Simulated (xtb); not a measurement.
**C2H3F2GaSi (SMILES C#C[Si](F)(F)[GaH2]): GFN0-xTB**

Aim: the vertical singlet–triplet gap of C2H3F2GaSi at GFN0-xTB, from 2 runs. 

The results are computed with xtb 6.7.1.

20 further runs of the same task are left out: 20 set aside as unsound or not needed.

### 1 Starting point

The species is C2H3F2GaSi (9 atoms), meant as a singlet with charge 0. As SMILES, `C#C[Si](F)(F)[GaH2]`. Geometry: a GFN2-xTB relaxation, a rough one for these elements and not checked as a minimum.

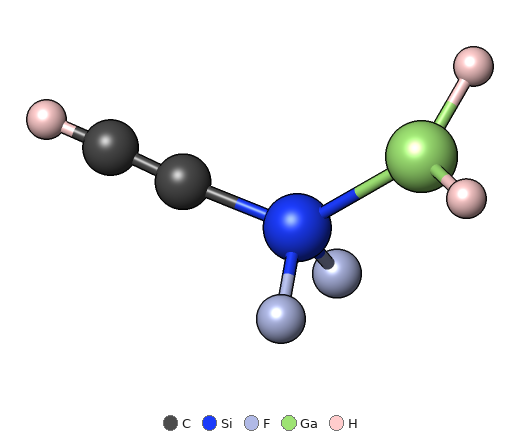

Viewed from a chosen angle; carbon dark grey, silicon blue, fluorine light blue, gallium green, hydrogen pink.

### 2 Energy and gradient at GFN0-xTB

struc.tmol reads:

```
$coord
      2.808775528076     -4.437095837883     -1.146213380892  c
      1.894337056370     -2.359020710415     -1.072230603113  c
      0.340358572306      0.772501142486     -0.825848110984  si
     -0.615540490574      1.520284667261     -3.628708796290  f
      2.572465276192      2.836630091153     -0.511170916711  f
     -2.767390525947      2.222412408866      2.114093307403  ga
      3.648324153464     -6.237381225030     -1.252227016483  h
     -5.542113189257      1.025913415798      2.445230016221  h
     -2.339216380629      4.655774945024      3.877094398111  h
$end
```

Started as:

```console
$ xtb --json --gfn 0 --grad -u 0 -- struc.tmol > run.log 2> xtb.err
```

Standard output:

```text
* xtb version 6.7.1
[...]
          :  # basis functions                  42          :
[...]
          :  # electrons                        32          :
[...]
 Zeroth order Hamiltonian       ...        0 min,  0.000 sec ( 16.065%)
[...]
         ::                     SUMMARY                     ::
         :::::::::::::::::::::::::::::::::::::::::::::::::::::
         :: total energy             -16.685001224147 Eh    ::
         :: gradient norm              0.052445856496 Eh/a0 ::
         :: HOMO-LUMO gap              3.519452260707 eV    ::
         ::.................................................::
         :: H0 energy                -16.743872010510 Eh    ::
         :: repulsion energy           0.198056883010 Eh    ::
         :: electrostat energy        -0.136741955467 Eh    ::
         :: -> Gsolv                   0.000000000000 Eh    ::
         ::    -> Gsasa                0.000000000000 Eh    ::
         ::    -> Gshift               0.000000000000 Eh    ::
         :: dispersion energy         -0.002444141179 Eh    ::
         :: short-range corr.         -0.000000000000 Eh    ::
         :: add. restraining           0.000000000000 Eh    ::
         :: total charge              -0.000000000000 e     ::
         :::::::::::::::::::::::::::::::::::::::::::::::::::::
[...]
        16        2.0000           -0.3898815             -10.6092 (HOMO)
        17                         -0.2605440              -7.0898 (LUMO)
[...]
     #   Z          covCN         q      C6AA      α(0)
     1   6          1.910    -0.171    36.605     9.760
     2   6          1.861    -0.229    38.560    10.019
     3  14          3.224     0.569   164.840    25.933
     4   9          0.705    -0.290    12.266     4.036
     5   9          0.705    -0.291    12.279     4.038
     6  31          2.705     0.384   243.886    34.199
     7   1          0.928     0.152     1.376     1.834
     8   1          0.885    -0.066     4.525     3.330
     9   1          0.886    -0.058     4.317     3.252
[...]
     #   Z sym  total        # sym  WBO       # sym  WBO       # sym  WBO
 ---------------------------------------------------------------------------
     1   6      3.963 --     2      2.877     7      0.962     3      0.103
     2   6      3.820 --     1      2.877     3      0.866
     3  14      3.990 --     4      1.022     5      1.008     6      0.894
                             2      0.866     1      0.103
     4   9      1.085 --     3      1.022
     5   9      1.077 --     3      1.008
     6  31      2.608 --     3      0.894     9      0.803     8      0.800
     7   1      0.985 --     1      0.962
     8   1      0.846 --     6      0.800
     9   1      0.852 --     6      0.803
 ---------------------------------------------------------------------------
[...]
          | TOTAL ENERGY              -16.685001224147 Eh   |
          | GRADIENT NORM               0.052445856496 Eh/α |
          | HOMO-LUMO GAP               3.519452260707 eV   |
           -------------------------------------------------
[...]
```

Standard error:

```text
normal termination of xtb
```

Wall time 0.026 s (1 thread of Arm Neoverse V1, shared host).

### 3 The triplet at the same level

struc.tmol is that of step 2.

Started as:

```console
$ xtb --uhf 2 --grad --json --gfn 0 --parallel 1 -- struc.tmol > struc.out 2> xtb.err
```

Standard output:

```text
* xtb version 6.7.1
[...]
          :  # basis functions                  42          :
[...]
          :  # electrons                        32          :
[...]
 Zeroth order Hamiltonian       ...        0 min,  0.000 sec ( 16.269%)
[...]
         ::                     SUMMARY                     ::
         :::::::::::::::::::::::::::::::::::::::::::::::::::::
         :: total energy             -16.556204880861 Eh    ::
         :: gradient norm              0.139934601531 Eh/a0 ::
         :: HOMO-LUMO gap              0.057400898740 eV    ::
         ::.................................................::
         :: H0 energy                -16.615075667224 Eh    ::
         :: repulsion energy           0.198056883010 Eh    ::
         :: electrostat energy        -0.136741955467 Eh    ::
         :: -> Gsolv                   0.000000000000 Eh    ::
         ::    -> Gsasa                0.000000000000 Eh    ::
         ::    -> Gshift               0.000000000000 Eh    ::
         :: dispersion energy         -0.002444141179 Eh    ::
         :: short-range corr.         -0.000000000000 Eh    ::
         :: add. restraining           0.000000000000 Eh    ::
         :: total charge              -0.000000000000 e     ::
         :::::::::::::::::::::::::::::::::::::::::::::::::::::
[...]
        17        0.7522           -0.2605440              -7.0898 (HOMO)
        18        0.2478           -0.2584345              -7.0324 (LUMO)
[...]
     #   Z          covCN         q      C6AA      α(0)
     1   6          1.910    -0.171    36.605     9.760
     2   6          1.861    -0.229    38.560    10.019
     3  14          3.224     0.569   164.840    25.933
     4   9          0.705    -0.290    12.266     4.036
     5   9          0.705    -0.291    12.279     4.038
     6  31          2.705     0.384   243.886    34.199
     7   1          0.928     0.152     1.376     1.834
     8   1          0.885    -0.066     4.525     3.330
     9   1          0.886    -0.058     4.317     3.252
[...]
     #   Z sym  total        # sym  WBO       # sym  WBO       # sym  WBO
 ---------------------------------------------------------------------------
     1   6      3.671 --     2      2.525     7      0.960     3      0.133
     2   6      3.699 --     1      2.525     3      1.053
     3  14      3.822 --     2      1.053     5      1.028     4      1.024
                             6      0.523     1      0.133
     4   9      1.126 --     3      1.024
     5   9      1.133 --     3      1.028
     6  31      2.364 --     8      0.825     9      0.823     3      0.523
     7   1      0.983 --     1      0.960
     8   1      0.865 --     6      0.825
     9   1      0.861 --     6      0.823
 ---------------------------------------------------------------------------
[...]
          | TOTAL ENERGY              -16.556204880861 Eh   |
          | GRADIENT NORM               0.139934601531 Eh/α |
          | HOMO-LUMO GAP               0.057400898740 eV   |
           -------------------------------------------------
[...]
```

Standard error:

```text
normal termination of xtb
```

Run time: 0.026 s. Hardware: 1 thread of Arm Neoverse V1, shared host.

### 4 Results

At GFN0-xTB:

| quantity | value |
| --- | --- |
| singlet: total energy | -16.68500 Eh |
| singlet: dipole moment | 2.66 D |
| singlet: HOMO energy | -10.61 eV |
| singlet: LUMO energy | -7.09 eV |
| singlet: HOMO–LUMO gap | 3.52 eV |
| singlet: dispersion energy | -6.42 kJ/mol |
| singlet: largest force on an atom | 2.091 eV/Å |
| singlet: mean polarisability (D4 model) | 96.4 bohr³ |
| triplet: total energy | -16.55620 Eh |
| triplet: dipole moment | 5.90 D |
| triplet: HOMO energy (partly filled) | -7.09 eV |
| triplet: LUMO energy | -7.03 eV |
| triplet: dispersion energy | -6.42 kJ/mol |
| triplet: largest force on an atom | 5.372 eV/Å |
| triplet: mean polarisability (D4 model) | 96.4 bohr³ |
| vertical energy of the triplet above the singlet | 3.505 eV |

What this shows: The method runs without spin polarisation, so open shells lack the exchange term that lowers high spin: such gaps come out too high and can have the wrong sign. The largest force (singlet) is 2.09 eV/Å: the shape isn't a stationary point for this species at this level. At this shape the triplet lies 3.50 eV (81 kcal/mol) above the singlet.
